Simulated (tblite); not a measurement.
## Geometry relaxation, with input and output: C4H11NO2Si2 (part 1 of 2)

C4H11NO2Si2, computed with GFN2-xTB geometry optimisation, gas phase (tblite 0.8.0).

It belongs to a series of runs on one base structure; here: H on Si replaced by COCH3.

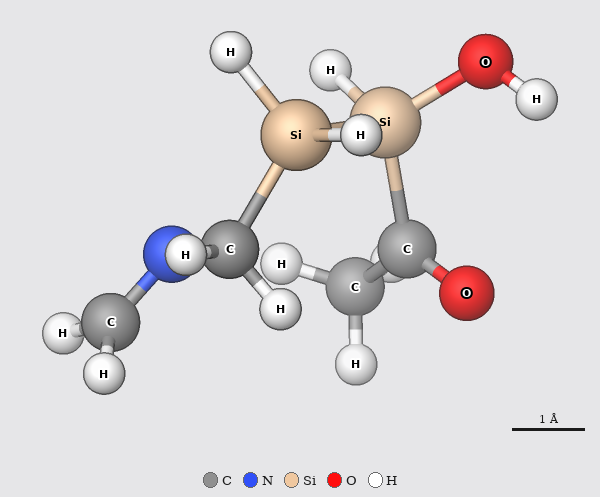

Fig. 1: The structure as given in the input (ball-and-stick view, seen at a tilt).

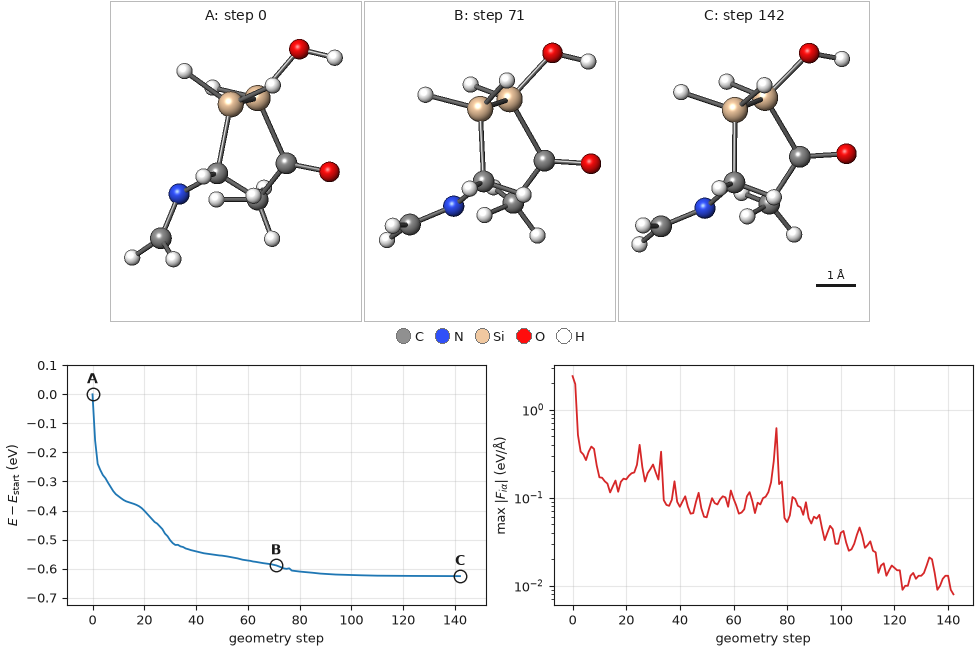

Fig. 2: Frames of the relaxation (ball-and-stick view, seen at a tilt) above the curves, on which the letters mark them (steps are counted from 0).

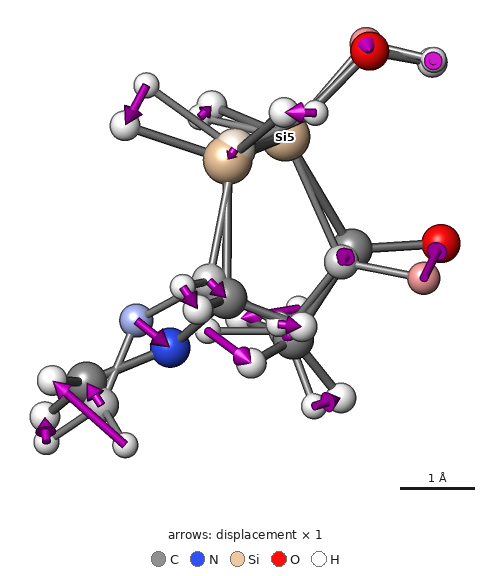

Fig. 3: Start (faint) and end (solid) with the displacements as pink arrows, at true length (ball-and-stick view, seen at a tilt). The two geometries are laid on each other by the best rigid fit. The atom that moves furthest after the best rigid fit is H10 (1.32 Å). By element the largest moves are H 1.32 Å, O 1.07 Å, N 0.59 Å, C 0.38 Å, Si 0.18 Å. Distances before and after: N2–C3 1.482 → 1.417 Å, C3–Si4 1.864 → 1.929 Å, Si5–O6 1.676 → 1.627 Å, Si5–C7 1.890 → 1.931 Å. Among the angles that change: Si4–Si5–C7 105.3° → 115.0°, C1–N2–C3 112.3° → 121.2°, O6–Si5–C7 113.1° → 105.0°. After 142 geometry steps the energy has fallen by 0.626 eV. Largest force component: 2.4 eV/Å at the start, 0.008 eV/Å at the end. (Atoms are counted from 1 in the order of the input.)

The input and output of the run follow.

Input
```
{"job": {"kind": "relax", "xc": "GFN2-xTB", "basis": "xTB"}, "charge": 0, "multiplicity": 1}
C      2.066300     2.070400     0.974700
N      1.584000     1.003500     0.434600
C      1.350400    -0.073000     1.426700
Si     1.008800    -1.668700     0.525100
Si    -0.760900    -1.357900    -0.927900
O     -1.646300    -2.769800    -1.106500
C     -1.767500     0.061800    -0.191600
C     -1.730600     1.407000    -0.846300
O     -2.452200    -0.220000     0.789400
H      2.246400     2.185900     2.060900
H      2.282700     2.941900     0.338300
H      0.474600     0.189600     2.048200
H      2.202900    -0.203400     2.091400
H      2.227800    -2.160200    -0.190300
H      0.651800    -2.716100     1.536000
H     -0.254100    -0.980700    -2.271800
H     -2.291700    -2.923300    -0.395100
H     -2.414800     1.398800    -1.709100
H     -0.725900     1.659800    -1.171000
H     -2.057000     2.164900    -0.129000
```

The first line tells a small driver script what to run in tblite; the rest is the geometry in Å.

Launched with:
```bash
OMP_NUM_THREADS=1 python <driver script> task.json out
```

What the program printed
```
step      E/eV     max force
  0    -779.45170    2.968
  1    -779.60989    2.301
  2    -779.69086    0.533
  3    -779.71188    0.381
  4    -779.72947    0.377
  5    -779.74036    0.333
  6    -779.75600    0.385
  7    -779.77030    0.401
  8    -779.78463    0.377
  9    -779.79533    0.254
 10    -779.80229    0.199
 11    -779.80900    0.189
 12    -779.81531    0.202
 13    -779.81998    0.155
 14    -779.82311    0.131
 15    -779.82586    0.160
 16    -779.82878    0.176
 17    -779.83233    0.149
 18    -779.83691    0.167
 19    -779.84326    0.192
 20    -779.85203    0.204
 21    -779.86178    0.254
 22    -779.87162    0.263
 23    -779.88178    0.238
 24    -779.89107    0.309
 25    -779.89672    0.474
 26    -779.90624    0.270
 27    -779.91560    0.205
 28    -779.93091    0.232
 29    -779.94003    0.278
 30    -779.95378    0.282
 31    -779.96371    0.211
 32    -779.97009    0.176
 33    -779.96956    0.438
 34    -779.97500    0.131
 35    -779.97709    0.098
 36    -779.98225    0.102
 37    -779.98473    0.110
 38    -779.98775    0.171
 39    -779.98991    0.105
 40    -779.99206    0.094
 41    -779.99406    0.099
 42    -779.99664    0.110
 43    -779.99860    0.080
 44    -779.99991    0.074
 45    -780.00102    0.081
 46    -780.00234    0.128
 47    -780.00384    0.144
 48    -780.00534    0.091
 49    -780.00614    0.063
 50    -780.00679    0.065
 51    -780.00796    0.104
 52    -780.00948    0.135
 53    -780.01107    0.125
 54    -780.01254    0.097
 55    -780.01415    0.119
 56    -780.01615    0.138
 57    -780.01856    0.129
 58    -780.02085    0.104
 59    -780.02236    0.142
 60    -780.02351    0.105
 61    -780.02474    0.110
 62    -780.02695    0.088
 63    -780.02811    0.074
 64    -780.02975    0.088
 65    -780.03120    0.126
 66    -780.03269    0.138
 67    -780.03383    0.103
 68    -780.03500    0.085
 69    -780.03637    0.093
 70    -780.03835    0.104
 71    -780.04042    0.124
 72    -780.04376    0.142
 73    -780.04725    0.126
 74    -780.05093    0.190
 75    -780.05234    0.346
 76    -780.05043    0.642
 77    -780.05815    0.151
 78    -780.05935    0.199
 79    -780.06052    0.085
 80    -780.06155    0.057
 81    -780.06222    0.091
 82    -780.06326    0.122
 83    -780.06400    0.103
 84    -780.06479    0.083
 85    -780.06566    0.089
 86    -780.06671    0.087
 87    -780.06776    0.114
 88    -780.06856    0.069
 89    -780.06913    0.062
 90    -780.06969    0.068
 91    -780.07030    0.067
 92    -780.07097    0.078
 93    -780.07150    0.046
 94    -780.07184    0.039
 95    -780.07213    0.059
 96    -780.07251    0.067
 97    -780.07291    0.057
 98    -780.07325    0.039
 99    -780.07349    0.039
100    -780.07368    0.041
101    -780.07392    0.044
102    -780.07418    0.035
103    -780.07438    0.029
104    -780.07450    0.028
105    -780.07463    0.033
106    -780.07483    0.043
107    -780.07512    0.051
108    -780.07542    0.041
109    -780.07561    0.030
110    -780.07573    0.030
111    -780.07582    0.034
112    -780.07592    0.030
113    -780.07601    0.026
114    -780.07608    0.016
115    -780.07615    0.018
116    -780.07622    0.018
117    -780.07630    0.016
118    -780.07635    0.020
119    -780.07640    0.024
120    -780.07645    0.019
121    -780.07651    0.017
122    -780.07657    0.017
123    -780.07660    0.012
124    -780.07663    0.014
125    -780.07666    0.011
126    -780.07670    0.015
127    -780.07674    0.014
128    -780.07678    0.016
129    -780.07681    0.014
130    -780.07685    0.014
131    -780.07689    0.016
132    -780.07694    0.021
133    -780.07699    0.025
134    -780.07704    0.022
135    -780.07706    0.016
136    -780.07708    0.011
137    -780.07710    0.011
138    -780.07714    0.014
139    -780.07720    0.018
140    -780.07725    0.015
141    -780.07729    0.011
142    -780.07732    0.009
```

Trajectory as extended XYZ (Å, eV, eV/Å), 11 of the 143 frames kept, from step=0 to step=142
```
20
Properties=species:S:1:pos:R:3:forces:R:3 step=0 energy=-779.45170
C     2.0663    2.0704    0.9747   -0.7440  -1.0720  -1.2620
N     1.5840    1.0035    0.4346    0.9080   1.4700   2.4130
C     1.3504   -0.0730    1.4267   -0.1890   0.6770  -0.2720
Si    1.0088   -1.6687    0.5251   -0.2320  -1.4030  -0.6220
Si   -0.7609   -1.3579   -0.9279    0.5940  -1.1390  -0.7050
O    -1.6463   -2.7698   -1.1065    0.0580   1.1390   0.7460
C    -1.7675    0.0618   -0.1916   -0.9460  -0.4460   0.2180
C    -1.7306    1.4070   -0.8463   -0.2830   0.3810   0.4810
O    -2.4522   -0.2200    0.7894    0.4320   0.6220  -0.5560
H     2.2464    2.1859    2.0609    0.0160  -0.0930  -0.5380
H     2.2827    2.9419    0.3383   -0.1350  -0.5520   0.3170
H     0.4746    0.1896    2.0482    0.3450   0.0310  -0.1840
H     2.2029   -0.2034    2.0914    0.0670   0.3120   0.1520
H     2.2278   -2.1602   -0.1903   -0.2960   0.1880   0.3250
H     0.6518   -2.7161    1.5360    0.2660   0.2780  -0.1300
H    -0.2541   -0.9807   -2.2718   -0.4530  -0.1820   0.1800
H    -2.2917   -2.9233   -0.3951    0.4060  -0.0010  -0.5880
H    -2.4148    1.3988   -1.7091    0.3240  -0.0420   0.3240
H    -0.7259    1.6598   -1.1710    0.0070  -0.2030  -0.1180
H    -2.0570    2.1649   -0.1290   -0.1470   0.0340  -0.1800
20
Properties=species:S:1:pos:R:3:forces:R:3 step=14 energy=-779.82311
C     2.0708    2.0684    0.9672   -0.0410  -0.0120   0.0220
N     1.5646    0.9990    0.5582   -0.1020  -0.0050  -0.0490
C     1.3563   -0.0945    1.4771   -0.0090   0.0870  -0.0360
Si    1.0362   -1.7164    0.5080    0.0540   0.0310   0.0410
Si   -0.7017   -1.3511   -0.9758   -0.0660  -0.0230  -0.0050
O    -1.6486   -2.6700   -1.1308    0.0010  -0.0380   0.0470
C    -1.7951    0.0525   -0.2142    0.0050   0.0550  -0.0390
C    -1.7437    1.4237   -0.8259    0.0350   0.0450   0.0210
O    -2.4689   -0.2004    0.7650    0.0240  -0.0100  -0.0430
H     2.3640    2.2455    2.0099    0.1150   0.0100  -0.0610
H     2.2131    2.8873    0.2721   -0.0220  -0.1100   0.0340
H     0.4546    0.1347    2.0558    0.0200  -0.0220   0.0270
H     2.1826   -0.1659    2.1953   -0.0720  -0.0080   0.0380
H     2.2838   -2.1743   -0.1169    0.0350   0.0390  -0.0230
H     0.7671   -2.7122    1.5676   -0.0240  -0.0180  -0.0390
H    -0.4632   -1.0590   -2.3888    0.0400   0.0460   0.0180
H    -2.2781   -2.9091   -0.4547   -0.0120  -0.0140   0.0090
H    -2.3798    1.4258   -1.7122    0.0650  -0.0300   0.0440
H    -0.7232    1.6362   -1.1321    0.0100   0.0180  -0.0170
H    -2.0958    2.1903   -0.1379   -0.0590  -0.0410   0.0080
20
Properties=species:S:1:pos:R:3:forces:R:3 step=28 energy=-779.93091
C     2.0854    1.9942    0.8928   -0.1590  -0.0790  -0.0560
N     1.2862    1.0482    0.6927    0.1130   0.0680   0.1910
C     1.2296   -0.0681    1.5733   -0.0310  -0.1890   0.0060
Si    1.0780   -1.6606    0.5113   -0.0790  -0.1190  -0.1410
Si   -0.6731   -1.3494   -0.9800   -0.0560   0.0150   0.1190
O    -1.5898   -2.6962   -1.0386    0.0220  -0.0750  -0.0860
C    -1.7701    0.0562   -0.2434    0.0370   0.1220   0.0780
C    -1.7037    1.4449   -0.8096   -0.0250   0.0500   0.0060
O    -2.4822   -0.2108    0.7054    0.0060  -0.0690  -0.0330
H     2.7766    2.0924    1.7392   -0.0300  -0.1840  -0.0630
H     2.0756    2.8029    0.1830    0.0710   0.1710  -0.1020
H     0.2866   -0.0061    2.1253    0.0570   0.1070   0.0470
H     2.0568   -0.0955    2.2984   -0.0840   0.0740   0.0230
H     2.3745   -1.9740   -0.1072    0.0200   0.0500   0.0120
H     0.8199   -2.7710    1.4554    0.0760   0.0790   0.0030
H    -0.4603   -1.0401   -2.3947    0.0390  -0.0470  -0.0010
H    -2.2997   -2.8891   -0.4294    0.0680   0.1150   0.0090
H    -2.2425    1.4292   -1.7566    0.0570   0.0520  -0.0130
H    -0.6750    1.7477   -0.9940   -0.0360  -0.1660   0.0150
H    -2.1778    2.1558   -0.1367   -0.0660   0.0250  -0.0150
```

Time and hardware: the GFN2-xTB geometry optimisation behind this (20 atoms in its input) took 1.4 s of wall time on one thread of Arm Neoverse V1, with a peak memory of 0.18 GiB. The host was shared, so the time is rough.
